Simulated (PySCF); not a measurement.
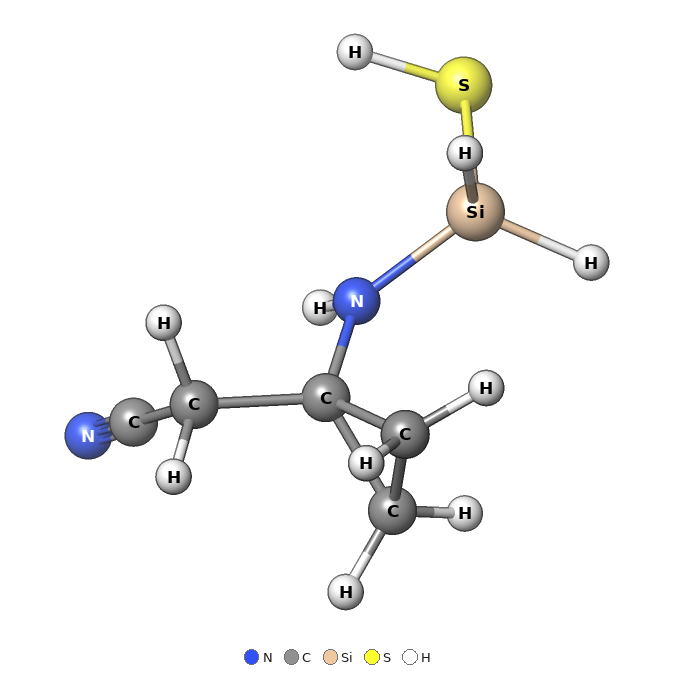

The geometry was computed by an optimisation with GFN2-xTB. No frequency run is at hand to confirm it as a minimum. Level of theory: PBE0/pcSseg-1, gas phase (PySCF 2.14.0).

What does the calculation give?

The species is C5H10N2SSi (`N#CCC1(N[SiH2]S)CC1`).
- dipole moment: 4.31 D
- HOMO energy (Kohn–Sham orbital): −7.24 eV
- LUMO energy (Kohn–Sham orbital): 0.17 eV
- HOMO–LUMO gap: 7.41 eV

The geometry is semi-empirical. Around Si such bond lengths and angles can be off by a tenth of an ångström or more and by several degrees, and values that hang on the shape move with them.

The PBE0/pcSseg-1 NMR shielding run behind this (19 atoms in its input) took 86 s on one thread of Arm Neoverse N1, with a peak memory of 1 GiB. The host was shared, so the time is rough.
